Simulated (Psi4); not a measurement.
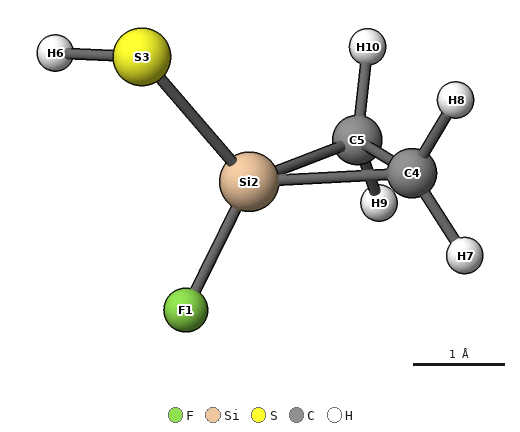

Figure 1. The structure (ball-and-stick view, seen at a tilt; atoms are numbered from 1 in the order of the input). Bond lengths as drawn: C–C 1.59 Å, C–H 1.08 to 1.09 Å, C–Si 1.81 to 1.82 Å, F–Si 1.59 Å, H–S 1.35 Å and S–Si 2.10 Å.

**Run report: C₂H₅FSSi, energy and gradient calculation**

System: C₂H₅FSSi.
Method: PBE0/def2-SVP, RKS (Psi4 1.11).

The geometry comes from this level: PBE0-D4/def2-TZVP.

## Input file (job.dat)
```
memory 1600 MB

molecule {
  0 1
  F     -1.064600    -0.948600     1.695800
  Si     0.019400    -0.446800     0.640400
  S      1.980200    -0.925800     1.235500
  C     -0.398400    -0.421600    -1.124400
  C     -0.400600     0.986000    -0.393300
  H      1.971300    -0.107200     2.303100
  H     -1.376100    -0.764700    -1.449800
  H      0.362300    -0.556700    -1.886300
  H     -1.377500     1.451900    -0.303900
  H      0.367200     1.682100    -0.714300
  units angstrom
  symmetry c1
}

set {
  basis       def2-SVP
  scf_type    df
  level_shift 0.5
}

gradient("pbe0")
print_variables()
```

Machine: 1 thread of Intel Xeon (Sapphire Rapids), 16 GiB of memory available, shared host.

Command:
```bash
psi4 -i job.dat -o job.out -n 1
```

## The program's output
```
Psi4 1.11 release

gradient() will perform analytic gradient computation.

   => Loading Basis Set <=

    Name: DEF2-SVP
    Role: ORBITAL
    Keyword: BASIS

         ---------------------------------------------------------
                                   SCF
                              RKS Reference
                        1 Threads,   1525 MiB Core
         ---------------------------------------------------------

  ==> Geometry <==

    Molecular point group: c1
    Full point group: C1

    Geometry (in Angstrom), charge = 0, multiplicity = 1:

       Center              X                  Y                   Z               Mass
    ------------   -----------------  -----------------  -----------------  -----------------
         F           -1.379333104158    -0.470483177505     1.053536917615    18.998403162730
         SI          -0.295333104158     0.031316822495    -0.001863082385    27.976926534650
         S            1.665466895842    -0.447683177505     0.593236917615    31.972071174400
         C           -0.713133104158     0.056516822495    -1.766663082385    12.000000000000
         C           -0.715333104158     1.464116822495    -1.035563082385    12.000000000000
         H            1.656566895842     0.370916822495     1.660836917615     1.007825032230
         H           -1.690833104158    -0.286583177505    -2.092063082385     1.007825032230
         H            0.047566895842    -0.078583177505    -2.528563082385     1.007825032230
         H           -1.692233104158     1.930016822495    -0.946163082385     1.007825032230
         H            0.052466895842     2.160216822495    -1.356563082385     1.007825032230

  Running in c1 symmetry.

  Rotational constants: A =      0.15150  B =      0.08274  C =      0.06258 [cm^-1]
  Rotational constants: A =   4541.94522  B =   2480.43310  C =   1876.18423 [MHz]
  Nuclear repulsion =  290.173583710783191

  Charge       = 0
  Multiplicity = 1
  Electrons    = 56
  Nalpha       = 28
  Nbeta        = 28

  ==> Algorithm <==

  SCF Algorithm Type is DF.
  DIIS enabled.
  MOM disabled.
  Fractional occupation disabled.
  Guess Type is SAD.
  Energy threshold   = 1.00e-08
  Density threshold  = 1.00e-08
  Integral threshold = 1.00e-12

  ==> Primary Basis <==

  Basis Set: DEF2-SVP
    Blend: DEF2-SVP
    Number of shells: 49
    Number of basis functions: 103
    Number of Cartesian functions: 108
    Spherical Harmonics?: true
    Max angular momentum: 2

  ==> DFT Potential <==

   => LibXC <=

    Version 7.1.2

   => Composite Functional: PBE0 <=

    PBE0 Hyb-GGA Exchange-Correlation Functional

    Deriv               =              1
    GGA                 =           TRUE
    Meta                =          FALSE

    Exchange Hybrid     =           TRUE
    MP2 Hybrid          =          FALSE

   => Exchange Functionals <=

    0.7500   Perdew, Burke & Ernzerhof

   => Exact (HF) Exchange <=

    0.2500               HF

   => Correlation Functionals <=

    1.0000   Perdew, Burke & Ernzerhof

   => LibXC Density Thresholds  <==

    XC_HYB_GGA_XC_PBEH:  1.00E-15

   => Molecular Quadrature <=

    Radial Scheme          =       TREUTLER
    Pruning Scheme         =           NONE
    Nuclear Scheme         =       TREUTLER

    Blocking Scheme        =         OCTREE
    BS radius alpha        =              1
    Pruning alpha          =              1
    Radial Points          =             75
    Spherical Points       =            302
    Total Points           =         214049
    Total Blocks           =           1658
    Max Points             =            256
    Max Functions          =            101
    Weights Tolerance      =       1.00E-15

   => Loading Basis Set <=

    Name: (DEF2-SVP AUX)
    Role: JKFIT
    Keyword: DF_BASIS_SCF

  ==> Integral Setup <==

  DFHelper Memory: AOs need 0.049 GiB; user supplied 0.646 GiB.
  SCF_SUBTYPE=INCORE selected. In-core MEM_DF algorithm will be used.
  Using in-core AOs.

  ==> MemDFJK: Density-Fitted J/K Matrices <==

    J tasked:                   Yes
    K tasked:                   Yes
    wK tasked:                   No
    Memory [MiB]:               661
    Algorithm:                 Core
    Schwarz Cutoff:           1E-12
    Mask sparsity (%):       2.4507
    Fitting Condition:        1E-10

   => Auxiliary Basis Set <=

  Basis Set: (DEF2-SVP AUX)
    Blend: DEF2-UNIVERSAL-JKFIT
    Number of shells: 181
    Number of basis functions: 573
    Number of Cartesian functions: 681
    Spherical Harmonics?: true
    Max angular momentum: 4

  Cached 100.0% of DFT collocation blocks in 0.471 [GiB].

  Minimum eigenvalue in the overlap matrix is 4.6893523379E-03.
  Reciprocal condition number of the overlap matrix is 7.9819801588E-04.
    Using symmetric orthogonalization.

  ==> Pre-Iterations <==

  SCF Guess: Superposition of Atomic Densities via on-the-fly atomic UHF (no occupation information).

   -------------------------
    Irrep   Nso     Nmo
   -------------------------
     A        103     103
   -------------------------
    Total     103     103
   -------------------------

  ==> Iterations <==

                           Total Energy        Delta E     RMS |[F,P]|

   @DF-RKS iter SAD:  -865.73517468561067   -8.65735e+02   0.00000e+00
   @DF-RKS iter   1:  -865.66259559943910    7.25791e-02   7.65190e-03 ADIIS/DIIS
   @DF-RKS iter   2:  -865.40126552875847    2.61330e-01   9.75205e-03 ADIIS/DIIS
   @DF-RKS iter   3:  -865.98762784507085   -5.86362e-01   1.01215e-03 ADIIS/DIIS
   @DF-RKS iter   4:  -865.99316683823304   -5.53899e-03   4.68247e-04 ADIIS/DIIS
   @DF-RKS iter   5:  -865.99399448862891   -8.27650e-04   1.54903e-04 ADIIS/DIIS
   @DF-RKS iter   6:  -865.99408887543700   -9.43868e-05   2.58604e-05 DIIS
   @DF-RKS iter   7:  -865.99409216526260   -3.28983e-06   5.58321e-06 DIIS
   @DF-RKS iter   8:  -865.99409237787552   -2.12613e-07   1.14419e-06 DIIS
   @DF-RKS iter   9:  -865.99409238552698   -7.65147e-09   4.18351e-07 DIIS
   @DF-RKS iter  10:  -865.99409238654857   -1.02159e-09   9.25799e-08 DIIS
   @DF-RKS iter  11:  -865.99409238659644   -4.78622e-11   1.99586e-08 DIIS
   @DF-RKS iter  12:  -865.99409238659814   -1.70530e-12   7.40099e-09 DIIS
  Energy and wave function converged.

  ==> Post-Iterations <==

   Electrons on quadrature grid:
      Ntotal   =   55.9999992354 ; deviation = -7.646e-07

    Orbital Energies [Eh]
    ---------------------

    Doubly Occupied:

       1A    -89.016727     2A    -66.292829     3A    -24.767904
       4A    -10.235516     5A    -10.235218     6A     -8.019119
       7A     -5.960504     8A     -5.957659     9A     -5.952304
      10A     -5.380889    11A     -3.720367    12A     -3.718332
      13A     -3.716154    14A     -1.201271    15A     -0.804339
      16A     -0.763882    17A     -0.614393    18A     -0.550590
      19A     -0.490386    20A     -0.480786    21A     -0.461286
      22A     -0.451558    23A     -0.439025    24A     -0.383926
      25A     -0.377844    26A     -0.317650    27A     -0.294444
      28A     -0.263133

    Virtual:

      29A      0.020721    30A      0.025255    31A      0.052661
      32A      0.068755    33A      0.083771    34A      0.129264
      35A      0.135151    36A      0.187821    37A      0.199977
      38A      0.204470    39A      0.216457    40A      0.323866
      41A      0.373526    42A      0.412106    43A      0.437682
      44A      0.446246    45A      0.454781    46A      0.484806
      47A      0.494522    48A      0.524276    49A      0.551732
      50A      0.587505    51A      0.612834    52A      0.628118
      53A      0.631223    54A      0.662423    55A      0.669536
      56A      0.684199    57A      0.690384    58A      0.706011
      59A      0.722193    60A      0.725131    61A      0.768357
      62A      0.806025    63A      0.837490    64A      0.898913
      65A      0.918752    66A      0.942300    67A      1.011344
      68A      1.050682    69A      1.173265    70A      1.264874
      71A      1.295303    72A      1.306356    73A      1.326732
      74A      1.485516    75A      1.551395    76A      1.606308
      77A      1.612262    78A      1.674800    79A      1.685541
      80A      1.710871    81A      1.751388    82A      1.761361
      83A      1.791373    84A      1.803101    85A      1.860925
      86A      2.055603    87A      2.079017    88A      2.132732
      89A      2.160511    90A      2.201602    91A      2.355003
      92A      2.443626    93A      2.454452    94A      2.588305
      95A      2.761792    96A      2.893075    97A      2.926809
      98A      3.022539    99A      3.078226   100A      3.080994
     101A      3.170446   102A      3.192261   103A      3.564022

    Final Occupation by Irrep:
              A
    DOCC [    28 ]
    NA   [    28 ]
    NB   [    28 ]

  @DF-RKS Final Energy:  -865.99409238659814

   => Energetics <=

    Nuclear Repulsion Energy =            290.1735837107831912
    One-Electron Energy =               -1773.3448071566042472
    Two-Electron Energy =                 669.6866352939922535
    DFT Exchange-Correlation Energy =     -52.5095042347694942
    Empirical Dispersion Energy =           0.0000000000000000
    VV10 Nonlocal Energy =                  0.0000000000000000
    Total Energy =                       -865.9940923865981404

Computation Completed

Properties will be evaluated at   0.000000,   0.000000,   0.000000 [a0]

Properties computed using the SCF density matrix

 Multipole Moments:

 ------------------------------------------------------------------------------------
     Multipole            Electronic (a.u.)      Nuclear  (a.u.)        Total (a.u.)
 ------------------------------------------------------------------------------------

 L = 1.  Multiply by 2.5417464519 to convert [e a0] to [Debye]
 Dipole X            :          0.3219532           -0.1860508            0.1359024
 Dipole Y            :         -3.8169348            4.2725613            0.4556265
 Dipole Z            :          5.7986455           -5.9116919           -0.1130464
 Magnitude           :                                                    0.4887172

 ------------------------------------------------------------------------------------

	total time  =          8 seconds =       0.13 minutes

         ------------------------------------------------------------
                                   SCF GRAD
         ------------------------------------------------------------

  ==> Geometry <==

    Molecular point group: c1
    Full point group: C1

    Geometry (in Angstrom), charge = 0, multiplicity = 1:

       Center              X                  Y                   Z               Mass
    ------------   -----------------  -----------------  -----------------  -----------------
         F           -1.379333104158    -0.470483177505     1.053536917615    18.998403162730
         SI          -0.295333104158     0.031316822495    -0.001863082385    27.976926534650
         S            1.665466895842    -0.447683177505     0.593236917615    31.972071174400
         C           -0.713133104158     0.056516822495    -1.766663082385    12.000000000000
         C           -0.715333104158     1.464116822495    -1.035563082385    12.000000000000
         H            1.656566895842     0.370916822495     1.660836917615     1.007825032230
         H           -1.690833104158    -0.286583177505    -2.092063082385     1.007825032230
         H            0.047566895842    -0.078583177505    -2.528563082385     1.007825032230
         H           -1.692233104158     1.930016822495    -0.946163082385     1.007825032230
         H            0.052466895842     2.160216822495    -1.356563082385     1.007825032230

  Nuclear repulsion =  290.173583710783191

  ==> Basis Set <==

  Basis Set: DEF2-SVP
    Blend: DEF2-SVP
    Number of shells: 49
    Number of basis functions: 103
    Number of Cartesian functions: 108
    Spherical Harmonics?: true
    Max angular momentum: 2

  ==> DFJKGrad: Density-Fitted SCF Gradients <==

    Gradient:                    1
    J tasked:                  Yes
    K tasked:                  Yes
    wK tasked:                  No
    Integrals threads:           1
    Memory [MiB]:             1144
    Schwarz Cutoff:          1E-12
    Fitting Condition:       1E-10

   => Auxiliary Basis Set <=

  Basis Set: (DEF2-SVP AUX)
    Blend: DEF2-UNIVERSAL-JKFIT
    Number of shells: 181
    Number of basis functions: 573
    Number of Cartesian functions: 681
    Spherical Harmonics?: true
    Max angular momentum: 4

  ==> DFT Potential <==

   => LibXC <=

    Version 7.1.2

   => Composite Functional: PBE0 <=

    PBE0 Hyb-GGA Exchange-Correlation Functional

    Deriv               =              1
    GGA                 =           TRUE
    Meta                =          FALSE

    Exchange Hybrid     =           TRUE
    MP2 Hybrid          =          FALSE

   => Exchange Functionals <=

    0.7500   Perdew, Burke & Ernzerhof

   => Exact (HF) Exchange <=

    0.2500               HF

   => Correlation Functionals <=

    1.0000   Perdew, Burke & Ernzerhof

   => LibXC Density Thresholds  <==

    XC_HYB_GGA_XC_PBEH:  1.00E-15

   => Molecular Quadrature <=

    Radial Scheme          =       TREUTLER
    Pruning Scheme         =           NONE
    Nuclear Scheme         =       TREUTLER

    Blocking Scheme        =         OCTREE
    BS radius alpha        =              1
    Pruning alpha          =              1
    Radial Points          =             75
    Spherical Points       =            302
    Total Points           =         214049
    Total Blocks           =           1658
    Max Points             =            256
    Max Functions          =            101
    Weights Tolerance      =       1.00E-15

  -Total Gradient:
     Atom            X                  Y                   Z
    ------   -----------------  -----------------  -----------------
       1        0.014490415805     0.006667513983    -0.013894169757
       2       -0.012797191038    -0.003297968643     0.008234436593
       3       -0.003431819347     0.003046264704     0.001668501078
       4       -0.000167995571    -0.005060857822    -0.003541843511
       5       -0.000089115450     0.005663875132     0.002134765778
       6       -0.000387462785    -0.002271925729    -0.003174050674
       7        0.006249085467     0.002608441009     0.002232563774
       8       -0.005022211834     0.001249696211     0.005208473106
       9        0.006281405285    -0.003443995103    -0.000839953868
      10       -0.005008715710    -0.005035477452     0.002018561400

	total time  =          2 seconds =       0.03 minutes

  Variable Map:
  ----------------------------------------------------------------------------
  "CURRENT ENERGY"              =>    -865.994092386598
  "CURRENT REFERENCE ENERGY"    =>    -865.994092386598
  "DD SOLVATION ENERGY"         =>       0.000000000000
  "DFT FUNCTIONAL TOTAL ENERGY" =>    -865.994092386598
  "DFT TOTAL ENERGY"            =>    -865.994092386598
  "DFT VV10 ENERGY"             =>       0.000000000000
  "DFT XC ENERGY"               =>     -52.509504234769
  "GRID ELECTRONS ALPHA"        =>      27.999999617680
  "GRID ELECTRONS BETA"         =>      27.999999617680
  "GRID ELECTRONS TOTAL"        =>      55.999999235359
  "NUCLEAR REPULSION ENERGY"    =>     290.173583710783
  "ONE-ELECTRON ENERGY"         =>   -1773.344807156604
  "PCM POLARIZATION ENERGY"     =>       0.000000000000
  "PE ENERGY"                   =>       0.000000000000
  "SCF ITERATION ENERGY"        =>    -865.994092386598
  "SCF ITERATIONS"              =>      12.000000000000
  "SCF TOTAL ENERGY"            =>    -865.994092386598
  "TWO-ELECTRON ENERGY"         =>     669.686635293992
  "XC GRID RADIAL POINTS"       =>      75.000000000000
  "XC GRID SPHERICAL POINTS"    =>     302.000000000000
  "XC GRID TOTAL POINTS"        =>  214049.000000000000

  Array Variable Map:
  ----------------------------------------------------------------------------
  "CURRENT DIPOLE"              =>       0.135902433096 ... -0.113046416980 1 by 3
  "CURRENT GRADIENT"            =>       0.014490415805 ... 0.002018561400 10 by 3
  "DFT TOTAL GRADIENT"          =>       0.014490415805 ... 0.002018561400 10 by 3
  "SCF DIPOLE"                  =>       0.135902433096 ... -0.113046416980 1 by 3
  "SCF TOTAL ENERGIES"          =>    -865.735174685611 ... -865.994092386598 1 by 13
  "SCF TOTAL GRADIENT"          =>       0.014490415805 ... 0.002018561400 10 by 3

    Psi4 run time: 0:00:10.04
```

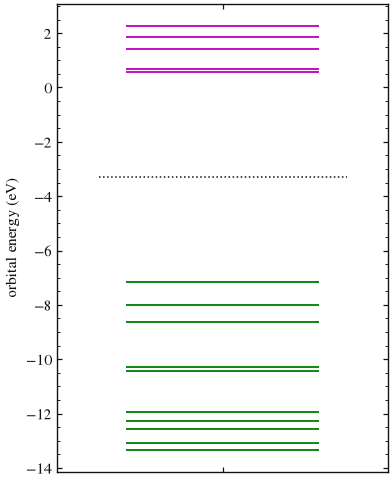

Figure 2. Orbital energies near the frontier; the dotted line parts filled from empty levels, and levels within 0.02 eV of each other stand side by side. Highest filled −7.16 eV, lowest empty 0.56 eV, 7.72 eV apart.

## Results in brief

| quantity | value |
| --- | --- |
| outcome | converged |
| total energy | −865.994092 hartree |
| basis functions | 103 |
| largest force | 1.088 eV/Å |
| HOMO | −7.16 eV |
| LUMO | 0.56 eV |
| dipole moment | 1.24 D |
| wall time | 11 s |
| peak memory | 0.75 GiB |
